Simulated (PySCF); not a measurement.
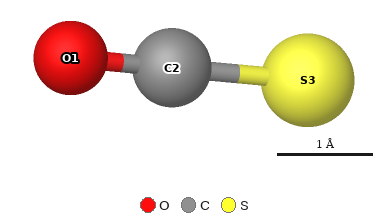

*The input geometry (ball-and-stick view, seen at a tilt; atoms are numbered from 1 in the order of the input).*

Bond lengths as drawn: C–O 1.16 Å and C–S 1.55 Å.

## COS (charge +1): geometry relaxation

- system: COS, charge +1, multiplicity 2
- method: HF/3-21G, UHF (PySCF 2.14.0)

The atoms were displaced at random from an optimised geometry. The geometry is that of the parent species in another charge or spin state. Figures and captions count atoms from 1; the log counts them from 0 in places.

**Input file (calc.py)**
```python
from pyscf import gto, scf, symm
from pyscf.hessian import thermo
from pyscf.geomopt.geometric_solver import kernel as optimise

system = gto.M(
    atom=[
    ('O', (0.922817, 0.701177, 0.562730)),
    ('C', (0.099412, 0.073714, 0.045960)),
    ('S', (-1.002943, -0.772150, -0.644889)),
],
    basis='3-21g',
    max_memory=1860,
    spin=1,
    verbose=3,
    charge=1,
)

calc0 = scf.UHF(system)
calc0.conv_tol = 1e-10
calc0 = calc0.newton()
converged, mol_eq = optimise(calc0, maxsteps=80)
print('converged:', converged)
print(mol_eq.tostring())

calc0.reset(mol_eq)
system = mol_eq
calc0.kernel()
etot = calc0.e_tot
print('E = %.10f Eh' % etot)
hess = calc0.Hessian().kernel()
modes = thermo.harmonic_analysis(system, hess)
thermo.dump_normal_mode(system, modes)
symm.geom.TOLERANCE = 1e-3  # for the symmetry number
th = thermo.thermo(calc0, modes['freq_au'], 298.15, 101325)
thermo.dump_thermo(system, th)
```

Run as:
```bash
OMP_NUM_THREADS=1 python calc.py
```

**Log**
```
#|     Arguments passed to driver run_optimizer():      |#
customengine              <pyscf.geomopt.geometric_solver.PySCFEngine object>
maxiter                   80
----------------------------------------------------------
Custom engine selected.
Bonds will be generated from interatomic distances less than 1.20 times sum of covalent radii
9 internal coordinates being used (instead of 9 Cartesians)
Internal coordinate system (atoms numbered from 1):
Distance 1-2
Distance 2-3
LinearAngleX 1-2-3
LinearAngleY 1-2-3
Translation-X 1-3
Translation-Y 1-3
Translation-Z 1-3
Rotation-A 1-3
Rotation-B 1-3
Rotation-C 1-3
<class 'geometric.internal.Distance'> : 2
<class 'geometric.internal.LinearAngle'> : 2
<class 'geometric.internal.TranslationX'> : 1
<class 'geometric.internal.TranslationY'> : 1
<class 'geometric.internal.TranslationZ'> : 1
<class 'geometric.internal.RotationA'> : 1
<class 'geometric.internal.RotationB'> : 1
<class 'geometric.internal.RotationC'> : 1
> ===== Optimization Info: ====
> Job type: Energy minimization
> Maximum number of optimization cycles: 80
> Initial / maximum trust radius (Angstrom): 0.100 / 0.300
> Convergence Criteria:
> Will converge when all 5 criteria are reached:
>  |Delta-E| < 1.00e-06
>  RMS-Grad  < 3.00e-04
>  Max-Grad  < 4.50e-04
>  RMS-Disp  < 1.20e-03
>  Max-Disp  < 1.80e-03
> === End Optimization Info ===

Geometry optimization cycle 1
Cartesian coordinates (Angstrom)
 Atom        New coordinates             dX        dY        dZ
   O   0.922817   0.701177   0.562730    0.000000  0.000000  0.000000
   C   0.099412   0.073714   0.045960    0.000000  0.000000  0.000000
   S  -1.002943  -0.772150  -0.644889    0.000000  0.000000  0.000000

WARN: Mole.unit (angstrom) is changed to Bohr

WARN: HOMO -0.341829133303276 >= LUMO -0.341829133303276

converged SCF energy = -507.286484245758  <S^2> = 0.92463739  2S+1 = 2.1676138
--------------- SecondOrderUHF_Scanner gradients ---------------
         x                y                z
0 O     0.0111758353     0.0082801080     0.0070540930
1 C    -0.0764514052    -0.0581911744    -0.0479924489
2 S     0.0652755700     0.0499110664     0.0409383559
----------------------------------------------
cycle 1: E = -507.286484246  dE = -507.286  norm(grad) = 0.142146
Step    0 : Gradient = 8.207e-02/1.074e-01 (rms/max) Energy = -507.2864842458
Hessian Eigenvalues: 5.00000e-02 5.00000e-02 5.00000e-02 ... 2.50000e-01 6.18058e-01 1.29746e+00

Geometry optimization cycle 2
Cartesian coordinates (Angstrom)
 Atom        New coordinates             dX        dY        dZ
   O   0.938252   0.713522   0.572318    0.015435  0.012345  0.009588
   C   0.119842   0.088454   0.058923    0.020430  0.014740  0.012963
   S  -1.038808  -0.799235  -0.667440   -0.035865 -0.027085 -0.022551
converged SCF energy = -507.296231885589  <S^2> = 0.89543546  2S+1 = 2.1405004
--------------- SecondOrderUHF_Scanner gradients ---------------
         x                y                z
0 O     0.0257994589     0.0196005958     0.0162018696
1 C    -0.0538421697    -0.0410118398    -0.0337944206
2 S     0.0280427108     0.0214112439     0.0175925511
----------------------------------------------
cycle 2: E = -507.296231886  dE = -0.00974764  norm(grad) = 0.0926803
Step    1 : Displace = 3.565e-02/5.028e-02 (rms/max) Trust = 1.000e-01 (=) Grad = 5.351e-02/7.565e-02 (rms/max) E (change) = -507.2962318856 (-9.748e-03) Quality = 1.410
Hessian Eigenvalues: 5.00000e-02 5.00000e-02 5.00000e-02 ... 2.49975e-01 3.13050e-01 1.39600e+00

Geometry optimization cycle 3
Cartesian coordinates (Angstrom)
 Atom        New coordinates             dX        dY        dZ
   O   0.942424   0.717252   0.574843    0.004172  0.003730  0.002525
   C   0.144494   0.106432   0.074531    0.024652  0.017978  0.015609
   S  -1.067632  -0.820943  -0.685573   -0.028824 -0.021708 -0.018134
converged SCF energy = -507.301196239945  <S^2> = 0.81768556  2S+1 = 2.0665774
--------------- SecondOrderUHF_Scanner gradients ---------------
         x                y                z
0 O     0.0047133109     0.0036272891     0.0029520296
1 C    -0.0151602164    -0.0116326818    -0.0095009608
2 S     0.0104469055     0.0080053927     0.0065489312
----------------------------------------------
cycle 3: E = -507.30119624  dE = -0.00496435  norm(grad) = 0.0267511
Step    2 : Displace = 3.078e-02/4.038e-02 (rms/max) Trust = 1.414e-01 (+) Grad = 1.544e-02/2.134e-02 (rms/max) E (change) = -507.3011962399 (-4.964e-03) Quality = 1.326
Hessian Eigenvalues: 5.00000e-02 5.00000e-02 5.00000e-02 ... 2.49975e-01 2.50043e-01 1.41052e+00

Geometry optimization cycle 4
Cartesian coordinates (Angstrom)
 Atom        New coordinates             dX        dY        dZ
   O   0.946276   0.720287   0.577244    0.003852  0.003035  0.002401
   C   0.156326   0.115358   0.081973    0.011832  0.008925  0.007441
   S  -1.083317  -0.832904  -0.695415   -0.015684 -0.011961 -0.009842
converged SCF energy = -507.301829747747  <S^2> = 0.79275982  2S+1 = 2.0423122
--------------- SecondOrderUHF_Scanner gradients ---------------
         x                y                z
0 O    -0.0088158578    -0.0067131543    -0.0055336671
1 C     0.0057744810     0.0043625283     0.0036305005
2 S     0.0030413768     0.0023506260     0.0019031667
----------------------------------------------
cycle 4: E = -507.301829748  dE = -0.000633508  norm(grad) = 0.0154065
Step    3 : Displace = 1.624e-02/2.204e-02 (rms/max) Trust = 2.000e-01 (+) Grad = 8.895e-03/1.239e-02 (rms/max) E (change) = -507.3018297477 (-6.335e-04) Quality = 1.045
Hessian Eigenvalues: 5.00000e-02 5.00000e-02 5.00000e-02 ... 2.49975e-01 2.50001e-01 1.63842e+00

Geometry optimization cycle 5
Cartesian coordinates (Angstrom)
 Atom        New coordinates             dX        dY        dZ
   O   0.949688   0.722824   0.579395    0.003412  0.002537  0.002152
   C   0.157513   0.116395   0.082695    0.001187  0.001038  0.000722
   S  -1.087915  -0.836479  -0.698289   -0.004598 -0.003575 -0.002874
converged SCF energy = -507.301917812783  <S^2> = 0.79368432  2S+1 = 2.0432174
--------------- SecondOrderUHF_Scanner gradients ---------------
         x                y                z
0 O    -0.0021954229    -0.0016615456    -0.0013797947
1 C     0.0012219126     0.0009045697     0.0007713884
2 S     0.0009735103     0.0007569759     0.0006084063
----------------------------------------------
cycle 5: E = -507.301917813  dE = -8.8065e-05  norm(grad) = 0.00377911
Step    4 : Displace = 4.757e-03/6.495e-03 (rms/max) Trust = 2.828e-01 (+) Grad = 2.182e-03/3.080e-03 (rms/max) E (change) = -507.3019178128 (-8.807e-05) Quality = 1.279
Hessian Eigenvalues: 5.00000e-02 5.00000e-02 5.00000e-02 ... 2.49969e-01 2.49975e-01 1.38042e+00

Geometry optimization cycle 6
Cartesian coordinates (Angstrom)
 Atom        New coordinates             dX        dY        dZ
   O   0.951129   0.723874   0.580308    0.001442  0.001049  0.000913
   C   0.158261   0.117063   0.083148    0.000748  0.000668  0.000453
   S  -1.090105  -0.838196  -0.699655   -0.002190 -0.001717 -0.001366
converged SCF energy = -507.301926143863  <S^2> = 0.79353636  2S+1 = 2.0430726
--------------- SecondOrderUHF_Scanner gradients ---------------
         x                y                z
0 O    -0.0000356527    -0.0000215388    -0.0000233320
1 C    -0.0000037972    -0.0000122950    -0.0000007861
2 S     0.0000394498     0.0000338338     0.0000241181
----------------------------------------------
cycle 6: E = -507.301926144  dE = -8.33108e-06  norm(grad) = 7.56856e-05
Step    5 : Displace = 2.224e-03/3.100e-03 (rms/max) Trust = 3.000e-01 (+) Grad = 4.370e-05/5.729e-05 (rms/max) E (change) = -507.3019261439 (-8.331e-06) Quality = 1.030
Hessian Eigenvalues: 5.00000e-02 5.00000e-02 5.00000e-02 ... 2.49928e-01 2.49975e-01 1.38106e+00

Geometry optimization cycle 7
Cartesian coordinates (Angstrom)
 Atom        New coordinates             dX        dY        dZ
   O   0.951184   0.723902   0.580345    0.000055  0.000029  0.000037
   C   0.158300   0.117116   0.083168    0.000039  0.000053  0.000020
   S  -1.090198  -0.838277  -0.699712   -0.000094 -0.000082 -0.000057
converged SCF energy = -507.301926155584  <S^2> = 0.79349148  2S+1 = 2.0430286
--------------- SecondOrderUHF_Scanner gradients ---------------
         x                y                z
0 O    -0.0000001594     0.0000023424    -0.0000005186
1 C    -0.0000001276    -0.0000041253     0.0000006041
2 S     0.0000002870     0.0000017829    -0.0000000856
----------------------------------------------
cycle 7: E = -507.301926156  dE = -1.17217e-08  norm(grad) = 5.14287e-06
```

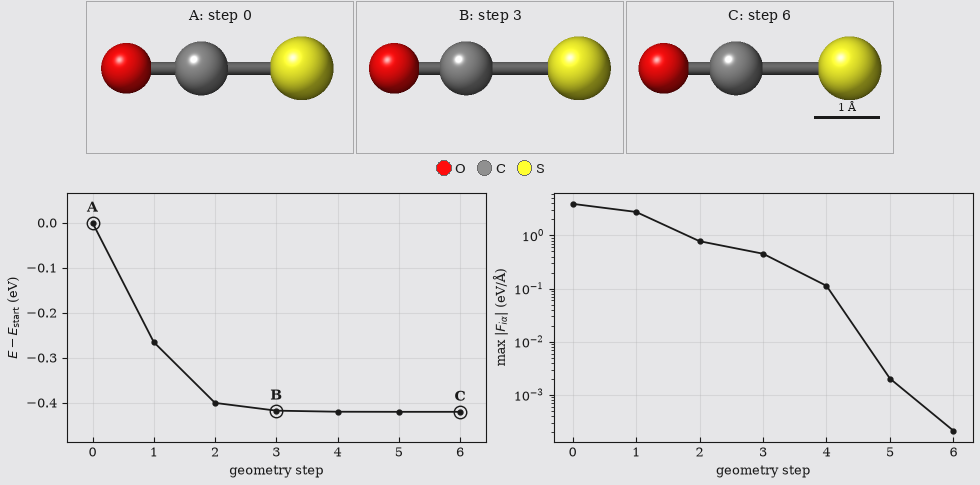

*Frames of the relaxation (ball-and-stick view, seen on its broad side) above the curves, on which the letters mark them (steps are counted from 0).*

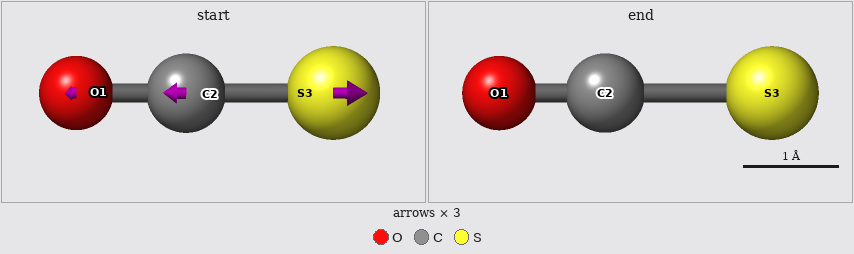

*Before (left) and after (right) the relaxation, at one scale (ball-and-stick view, seen on its broad side). The pink arrows give the displacements, magnified 3 times.*

After 6 geometry steps the energy has fallen by 0.420 eV. Largest force component: 3.9 eV/Å at the start, 0.00021 eV/Å at the end. The largest move after the best rigid fit is that of S3, 0.12 Å. By element the largest moves are S 0.12 Å, C 0.08 Å, O 0.04 Å. Distances before and after: C2–S3 1.552 → 1.756 Å, O1–C2 1.157 → 1.115 Å. (Atoms are counted from 1 in the order of the input.)

```
Step    6 : Displace = 9.767e-05/1.367e-04 (rms/max) Trust = 3.000e-01 (=) Grad = 2.969e-06/4.171e-06 (rms/max) E (change) = -507.3019261556 (-1.172e-08) Quality = 1.026
Hessian Eigenvalues: 5.00000e-02 5.00000e-02 5.00000e-02 ... 2.49928e-01 2.49975e-01 1.38106e+00
Converged! =D

converged: True
O           0.95118438        0.72390240        0.58034515
C           0.15830001        0.11711587        0.08316832
S          -1.09019839       -0.83827727       -0.69971247

WARN: HOMO -0.31993016316861 >= LUMO -0.31993016316861

converged SCF energy = -507.301926155578  <S^2> = 0.79349126  2S+1 = 2.0430284
E = -507.3019261556 Eh
Mode                                 0                   1                   2
Irrep
Freq [cm^-1]                      483.2664            500.3975            504.6770
Reduced mass [au]                  13.0380             13.0380             18.9677
Force const [Dyne/A]                1.7940              1.9235              2.8464
Char temp [K]                     695.3127            719.9606            726.1178
Normal mode                   x     y     z       x     y     z       x     y     z
       0   O                -0.04  0.09 -0.05    0.07 -0.02 -0.09   -0.10 -0.07 -0.06
       1   C                 0.09 -0.21  0.10   -0.15  0.03  0.20   -0.10 -0.08 -0.06
       2   S                -0.01  0.03 -0.02    0.02 -0.00 -0.03    0.09  0.07  0.05
Mode                                 3
Irrep
Freq [cm^-1]                     2227.4812
Reduced mass [au]                  13.4608
Force const [Dyne/A]               39.3505
Char temp [K]                    3204.8495
Normal mode                   x     y     z
       0   O                -0.12 -0.09 -0.07
       1   C                 0.15  0.12  0.10
       2   S                 0.00  0.00  0.00
temperature 298.1500 [K]
pressure 101325.00 [Pa]
Rotational constants [GHz] 93264441398.07640 5.36695 5.36695
Symmetry number 1
Zero-point energy (ZPE) 0.00847 [Eh]   22225.552 [J/mol]
                           tot       elec      trans        rot        vib
Entropy [J/mol/K]       240.943      5.763    159.824     66.965      8.391
Cv [J/mol/K]             36.605      0.000     12.472      8.314     15.819
Cp [J/mol/K]             44.920      0.000     20.786      8.314     15.819
Internal energy [J/mol]                      3718.434   2478.956  24014.769
Internal energy [Eh]   -507.29042  -507.30193
Enthalpy [J/mol]                             6197.391   2478.956  24014.769
Enthalpy [Eh]          -507.28947
Gibbs free energy [J/mol]                  -41454.063 -17486.677  21513.023
Gibbs free energy [Eh] -507.31684
```

**Trajectory as extended XYZ (Å, eV, eV/Å), 7 frames, from step=0 to step=6**
```
3
Properties=species:S:1:pos:R:3:forces:R:3 step=0 energy=-13803.96846
O     0.9228    0.7012    0.5627   -0.5747  -0.4258  -0.3627
C     0.0994    0.0737    0.0460    3.9313   2.9923   2.4679
S    -1.0029   -0.7722   -0.6449   -3.3566  -2.5665  -2.1051
3
Properties=species:S:1:pos:R:3:forces:R:3 step=1 energy=-13804.23371
O     0.9383    0.7135    0.5723   -1.3267  -1.0079  -0.8331
C     0.1198    0.0885    0.0589    2.7687   2.1089   1.7378
S    -1.0388   -0.7992   -0.6674   -1.4420  -1.1010  -0.9046
3
Properties=species:S:1:pos:R:3:forces:R:3 step=2 energy=-13804.36879
O     0.9424    0.7173    0.5748   -0.2424  -0.1865  -0.1518
C     0.1445    0.1064    0.0745    0.7796   0.5982   0.4886
S    -1.0676   -0.8209   -0.6856   -0.5372  -0.4117  -0.3368
3
Properties=species:S:1:pos:R:3:forces:R:3 step=3 energy=-13804.38603
O     0.9463    0.7203    0.5772    0.4533   0.3452   0.2846
C     0.1563    0.1154    0.0820   -0.2969  -0.2243  -0.1867
S    -1.0833   -0.8329   -0.6954   -0.1564  -0.1209  -0.0979
3
Properties=species:S:1:pos:R:3:forces:R:3 step=4 energy=-13804.38843
O     0.9497    0.7228    0.5794    0.1129   0.0854   0.0710
C     0.1575    0.1164    0.0827   -0.0628  -0.0465  -0.0397
S    -1.0879   -0.8365   -0.6983   -0.0501  -0.0389  -0.0313
3
Properties=species:S:1:pos:R:3:forces:R:3 step=5 energy=-13804.38866
O     0.9511    0.7239    0.5803    0.0018   0.0011   0.0012
C     0.1583    0.1171    0.0831    0.0002   0.0006   0.0000
S    -1.0901   -0.8382   -0.6997   -0.0020  -0.0017  -0.0012
3
Properties=species:S:1:pos:R:3:forces:R:3 step=6 energy=-13804.38866
O     0.9512    0.7239    0.5803    0.0000  -0.0001   0.0000
C     0.1583    0.1171    0.0832    0.0000   0.0002   0.0000
S    -1.0902   -0.8383   -0.6997    0.0000  -0.0001   0.0000
```

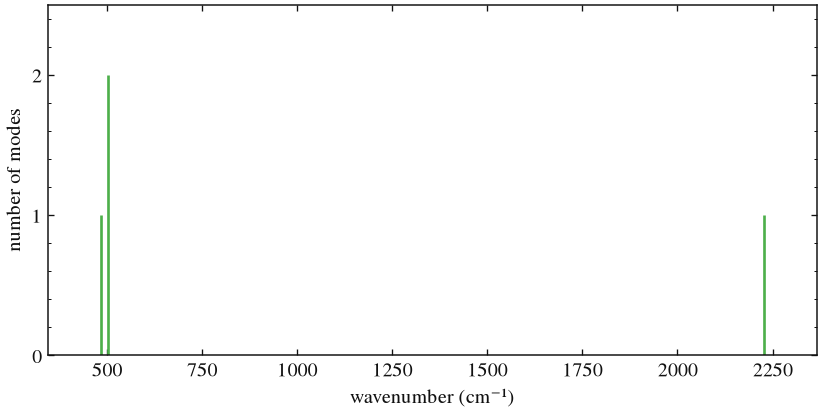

*Harmonic vibrational wavenumbers from the force constants; neighbouring modes closer than 8 cm⁻¹ are counted in one stick.*

4 modes from 483 to 2227 cm⁻¹, none imaginary.

**Summary**

| quantity | value |
| --- | --- |
| outcome | converged |
| total energy | −507.301926 hartree |
| basis functions | 31 |
| ⟨S²⟩ | 0.793 |
| zero-point energy | 0.008465 hartree |
| wavenumbers, lowest and highest | 483 and 2227 cm⁻¹ |
| hardware | 1 thread of Arm Neoverse V2, 24 GiB of memory available, shared host |
| wall time | 2.4 s |
| peak memory | 0.14 GiB |

**Remarks**

Further notes kept with the run: dipole of an ion depends on the origin.
